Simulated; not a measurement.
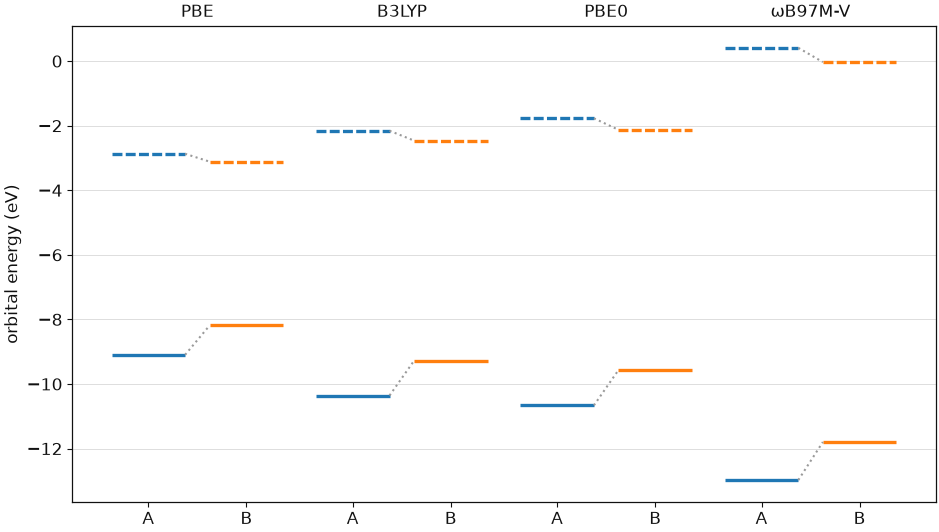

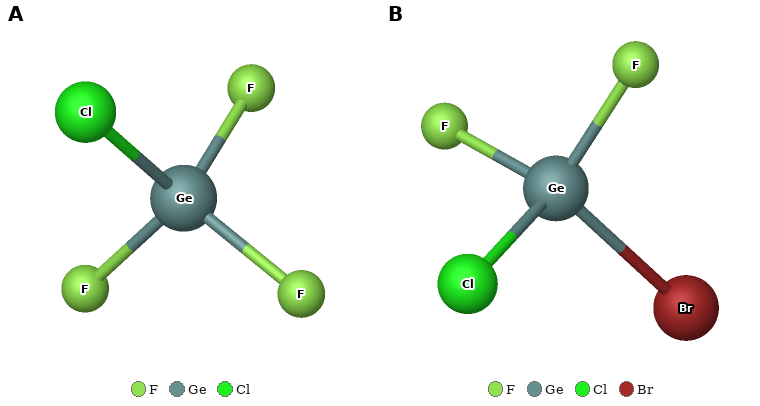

One change: A, GeClF₃ (SMILES [F][Ge]([F])([F])[Cl]), becomes B, GeBrClF₂ (SMILES [F][Ge]([F])([Cl])[Br]). F on Ge is replaced by Br. HOMO (solid) and LUMO (dashed) computed in def2-TZVPP at PBE0-D4/def2-TZVP geometries, both minima by their frequencies, gas phase. Empty levels above zero depend strongly on the basis.

Q: What does the change do to HOMO and LUMO?

A: PBE: the HOMO rises by 0.91 eV, the LUMO falls by 0.25 eV, and the separation goes from 6.23 to 5.07 eV. B3LYP: the HOMO rises by 1.08 eV, the LUMO falls by 0.31 eV, and the separation goes from 8.20 to 6.82 eV. PBE0: the HOMO rises by 1.09 eV, the LUMO falls by 0.36 eV, and the separation goes from 8.89 to 7.44 eV. ωB97M-V: the HOMO rises by 1.18 eV, the LUMO falls by 0.44 eV, and the separation goes from 13.39 to 11.77 eV.

Q: Do the functionals agree on the effect?

A: They agree on the direction for both levels; the HOMO shift lies between 0.91 and 1.18 eV and the LUMO shift between −0.44 and −0.25 eV, while the separations themselves differ by up to 7.2 eV between functionals.
